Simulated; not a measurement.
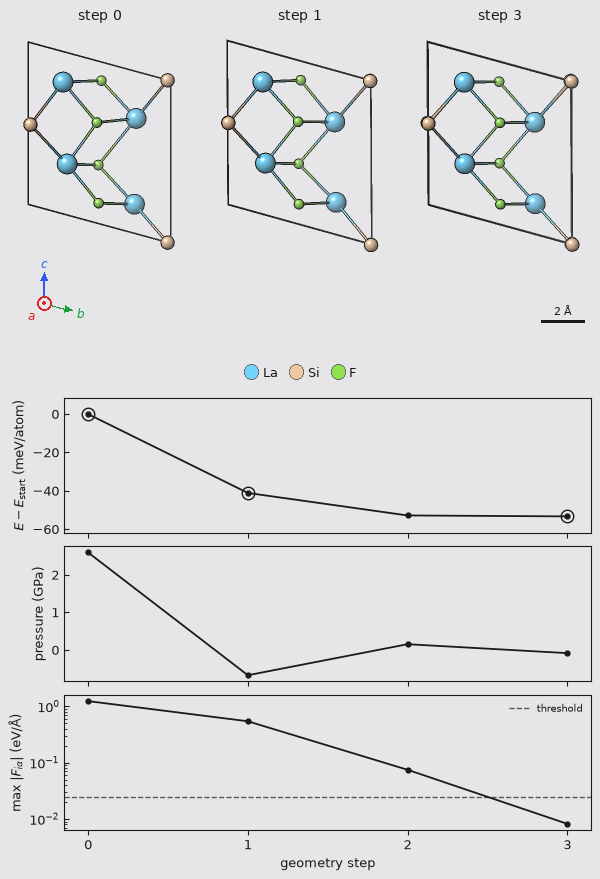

Frames of a relaxation of crystalline La$_{2}$SiF$_{2}$ (a generated structure, set up in P1) (coarse preliminary run), marked on the history of the run. Style: ball-and-stick. Shown: the cell of the calculation, along the a axis.

Level of theory: DFT PBE, scalar-relativistic, plane waves, PAW. (plane-wave cutoff 420 eV; k-point mesh 6 × 6 × 4; occupations gaussian; smearing width 0.2 eV; no spin polarisation; cell and atoms relaxed; force threshold 0.025 eV/Å; at most 60 steps)

What happens along the run?

The run was cut off at its time limit before the relaxation converged, so the last structure is only a point on the way. The largest move relative to the cell is that of a La atom, 0.23 Å along [−3 −1 −2]. Largest moves by element: La 0.23 Å, F 0.16 Å, Si 0.15 Å. The drawn cell changes as follows: a 3.915 → 3.907 Å (−0.2 %), b 7.315 → 7.336 Å (+0.3 %), c 7.675 → 7.706 Å (+0.4 %), α 105.0° → 105.3°, β 88.7° → 89.8°, γ 107.2° → 105.8°; the volume changes by +0.9 %. Among the contacts that change: F–La 2.851 → 2.553 Å, La–Si 2.965 → 3.232 Å, La–Si 3.516 → 3.257 Å, F–La 2.807 → 2.568 Å. Among the angles between lasting bonds that change: La–F–La 105.5° → 115.1°, La–F–La 105.7° → 99.1°, La–F–La 92.7° → 99.1°. Within 0.06 Å the space group is P1 at the start and C2/m at the end; at a tighter tolerance small leftover displacements or strains of the cell lower it. The energy falls by 53.3 meV per atom in 3 geometry steps. Largest force component: 1.2 eV/Å at the start, 0.0082 eV/Å at the end. Pressure: 2.60 GPa at the start and −0.08 GPa at the end. The run took 9.4 min on 1 thread of Arm Neoverse V2 (shared host), peak memory 0.89 GiB. From step 0 to 1: a La atom moves most (0.20 Å), volume +2.0 %, energy −41.1 meV per atom. From step 1 to 3: La and F atoms move most (0.09 Å), volume −1.0 %, energy −12.2 meV per atom.
